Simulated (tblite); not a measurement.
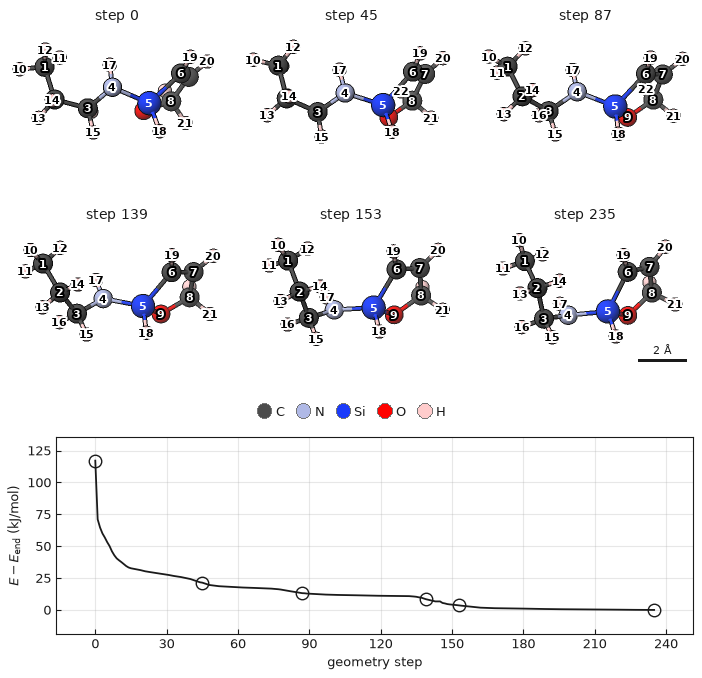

Frames of a relaxation of C$_{6}$H$_{13}$NOSi, marked on the history of the run. A ball-and-stick model, seen at a tilt.

Level of theory: GFN2-xTB geometry optimisation, gas phase (tblite 0.8.0). 

Describe the path.

Answer. After 235 geometry steps the energy has fallen by 117.1 kJ/mol. The atom that moves furthest after the best rigid fit is H17 (2.64 Å). Largest moves by element: H 2.64 Å, N 2.03 Å, C 0.90 Å, Si 0.81 Å, O 0.77 Å. Among the contacts that change: Si5–O9 1.745 → 1.640 Å, N4–Si5 1.774 → 1.710 Å, C7–C8 1.437 → 1.498 Å, C2–C3 1.476 → 1.534 Å. Among the angles between lasting bonds that change: C3–N4–Si5 106.1° → 122.0°, Si5–N4–H17 106.5° → 118.0°, Si5–O9–C8 104.0° → 114.4°. Among other motions, torsion angles change about C1–C2 by about 40°. Cost: 3.7 s on 1 thread of Arm Neoverse N1, on a shared host. From step 0 to 45: H atoms move most (0.72 Å), energy −95.7 kJ/mol. From step 45 to 87: H11 moves most (0.89 Å), energy −8.24 kJ/mol. From step 87 to 139: H17 moves most (1.04 Å), energy −4.72 kJ/mol. From step 139 to 153: H17 moves most (0.79 Å), energy −4.92 kJ/mol. From step 153 to 235: H10 moves most (0.48 Å), energy −3.52 kJ/mol.

```csv
step,"E − E(0), kJ/mol"
0,0.00
1,-46.06
2,-52.44
3,-57.07
4,-60.28
5,-63.91
6,-67.01
7,-71.11
8,-74.24
9,-76.66
10,-78.21
22,-87.13
34,-90.71
46,-96.32
57,-99.01
69,-100.00
81,-102.11
93,-104.70
105,-105.42
117,-105.94
128,-106.08
140,-109.10
152,-113.33
164,-115.51
176,-115.94
188,-116.35
199,-116.58
211,-116.66
223,-116.97
235,-117.11
```
